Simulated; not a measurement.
# Layer-resolved density of states of Cs/Ir(110)

The density of states of Cs/Ir(110), projected onto the atoms of each layer (PBE, 4 × 6 k-points in the plane). Symbols along the top name the layers, the dashed line is the Fermi level. The brightest or darkest 1 % of values share one colour.

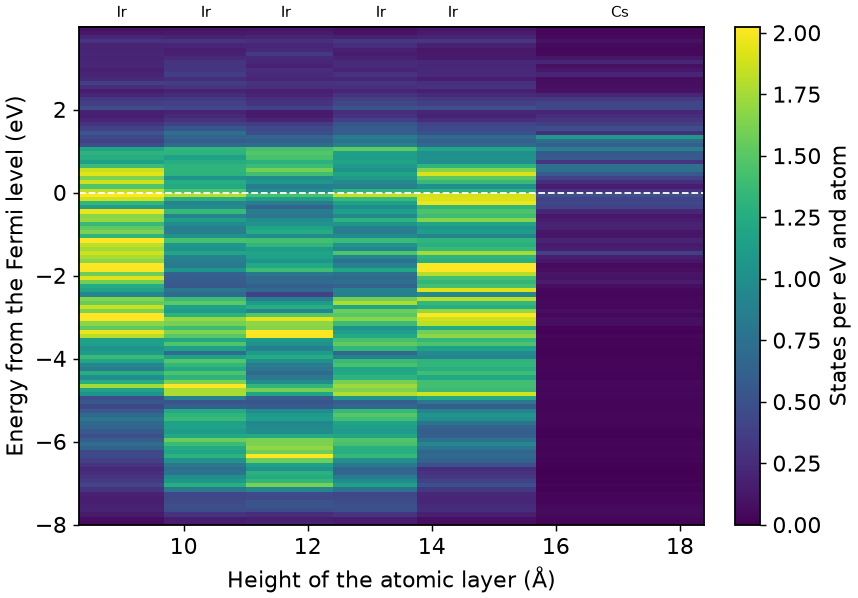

Within 1 eV of the Fermi level the Ir layer at 9.0 Å has the most states, 1.62 per eV and atom, and the Cs layer at 17.0 Å the fewest, 0.37. There is one Cs atom to 20.9 Å² of surface. Cs sits on the upper face alone, in hollows; whether it would rather sit elsewhere isn't told here. The lower face is bare. Spin–orbit coupling is left out.

Values given without a source come from calculations.

The run (relaxation of atoms and DOS, PBE, CsIr10, 22 atoms, k-mesh 4×6×1, cutoff 420 eV) took 9.8 min on 4 threads of Arm Neoverse V2, shared host.
